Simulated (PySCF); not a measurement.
# C$_{7}$H$_{4}$F$_{2}$: excited-state calculation

System: C$_{7}$H$_{4}$F$_{2}$ (1,1-difluoro-cyclopropabenzene), SMILES FC1(F)c2ccccc21.
Method: TDA PBE0/Sadlej pVTZ, vertical, gas phase, core orbitals frozen in the response (PySCF 2.14.0).

Some settings of this run were made unusual or wrong on purpose. The geometry comes from this level: GFN2-xTB.

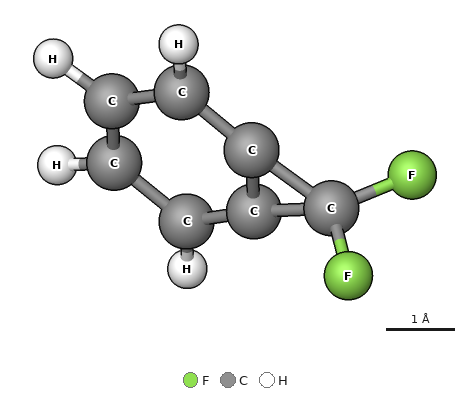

Figure 1. The structure as given in the input (ball-and-stick view, seen at a tilt). Bond lengths as drawn: C–C 1.37 to 1.47 Å, C–F 1.35 Å and C–H 1.08 Å.

## The input
```
{"job": {"kind": "uv", "xc": "PBE0", "basis": "Sadlej pVTZ", "nstates": 12, "ntriplets": 0, "tda": true, "scf": {"damp": 2.0, "max_cycle": 51}}, "charge": 0, "multiplicity": 1}
F      2.871095    -0.237794     1.089391
C      2.074150    -0.097002     0.005386
F      2.889575    -0.030501    -1.071951
C      0.812744     0.652696     0.066509
C     -0.280850     1.469960     0.137449
C     -1.485617     0.763076     0.058987
C     -1.549973    -0.621256    -0.073870
C     -0.415768    -1.437739    -0.142034
C      0.748701    -0.725432    -0.066215
H     -0.249197     2.542540     0.243110
H     -2.412672     1.315460     0.104183
H     -2.524457    -1.084142    -0.126324
H     -0.482120    -2.509380    -0.242349
```

The first line tells a small driver script what to run in PySCF; the rest is the geometry in Å.

Run as:
```bash
OMP_NUM_THREADS=1 python <driver script> task.json out
```

## Output
```
damping 2.00 in the first 6 cycles
final grid: 123152 points
cycle   1  E = -468.2582620124  dE =  1.947e+00  |g| = 7.023e-01  |ddm| = 1.050e+02
cycle   2  E = -467.4557518114  dE =  8.025e-01  |g| = 2.110e+00  |ddm| = 1.703e+01
cycle   3  E = -459.7954941356  dE =  7.660e+00  |g| = 5.649e+00  |ddm| = 4.476e+01
cycle   4  E = -420.5896383740  dE =  3.921e+01  |g| = 1.128e+01  |ddm| = 4.345e+02
cycle   5  E = -272.2823111695  dE =  1.483e+02  |g| = 1.677e+01  |ddm| = 4.249e+03
cycle   6  E = -219.5523593090  dE =  5.273e+01  |g| = 1.892e+01  |ddm| = 1.930e+04
cycle   7  E = -136.1562670142  dE =  8.340e+01  |g| = 1.998e+01  |ddm| = 1.967e+04
cycle   8  E = -418.8739865049  dE = -2.827e+02  |g| = 9.095e+00  |ddm| = 2.593e+03
cycle   9  E = -347.9972929863  dE =  7.088e+01  |g| = 1.392e+01  |ddm| = 1.041e+03
cycle  10  E = -450.5025804837  dE = -1.025e+02  |g| = 7.552e+00  |ddm| = 3.546e+02
cycle  11  E = -467.7131259242  dE = -1.721e+01  |g| = 1.612e+00  |ddm| = 1.126e+02
cycle  12  E = -466.5733672906  dE =  1.140e+00  |g| = 3.019e+00  |ddm| = 2.849e+01
cycle  13  E = -468.3130863035  dE = -1.740e+00  |g| = 4.215e-01  |ddm| = 1.415e+01
cycle  14  E = -468.3329465241  dE = -1.986e-02  |g| = 3.111e-01  |ddm| = 6.085e+00
cycle  15  E = -468.3513431654  dE = -1.840e-02  |g| = 6.506e-02  |ddm| = 2.185e+00
cycle  16  E = -468.3519708317  dE = -6.277e-04  |g| = 3.028e-02  |ddm| = 7.054e-01
cycle  17  E = -468.3521578439  dE = -1.870e-04  |g| = 1.477e-02  |ddm| = 4.885e-01
cycle  18  E = -468.3522150457  dE = -5.720e-05  |g| = 2.716e-03  |ddm| = 1.619e-01
cycle  19  E = -468.3522164132  dE = -1.368e-06  |g| = 1.411e-03  |ddm| = 3.647e-02
cycle  20  E = -468.3522169186  dE = -5.054e-07  |g| = 4.648e-04  |ddm| = 1.354e-02
cycle  21  E = -468.3522169742  dE = -5.564e-08  |g| = 8.212e-05  |ddm| = 6.498e-03
cycle  22  E = -468.3522169757  dE = -1.500e-09  |g| = 3.310e-05  |ddm| = 1.321e-03
cycle  23  E = -468.3522169760  dE = -2.271e-10  |g| = 1.754e-05  |ddm| = 8.705e-04
converged SCF energy = -468.3522169760

Static polarisability (au): isotropic 77.981, principal 50.882 83.634 99.427

Singlet excitations
state   eV       nm        f      main configurations
  1   5.5054    225.2   0.02662   H->L 0.65, H-1->L+1 0.34
  2   5.9262    209.2   0.00509   H-2->L 0.99
  3   6.1687    201.0   0.00000   H-3->L 0.97
  4   6.3600    194.9   0.03527   H-1->L 0.58, H->L+1 0.39
  5   6.4860    191.2   0.00000   H-2->L+1 0.96
  6   6.8352    181.4   0.00629   H-3->L+1 0.96
  7   6.9482    178.4   0.00557   H->L+2 0.96
  8   7.0337    176.3   0.00000   H-1->L+2 0.97
  9   7.3897    167.8   0.53148   H->L+1 0.49, H-1->L 0.31
 10   7.5269    164.7   0.00001   H->L+3 0.97
 11   7.5559    164.1   0.03530   H-1->L+3 0.92
 12   7.5636    163.9   0.76545   H-1->L+1 0.55, H->L 0.27
```

## Outcome

```tsv
quantity	value
outcome	converged
total energy	−468.352217 hartree
HOMO	−8.07 eV
LUMO	−1.39 eV
dipole moment	3.53 D
mean polarisability	77.98 a.u.
lowest excitation	5.51 eV
hardware	1 CPU thread, shared host
wall time	69 s
peak memory	1 GiB
```

## Diagnosis

Some settings of this run were drawn to be unusual or wrong. It converged; results that depend on the unusual settings are not reference values.

Hardware used: one thread of Intel Xeon Platinum 8488C. The machine was shared with other jobs.
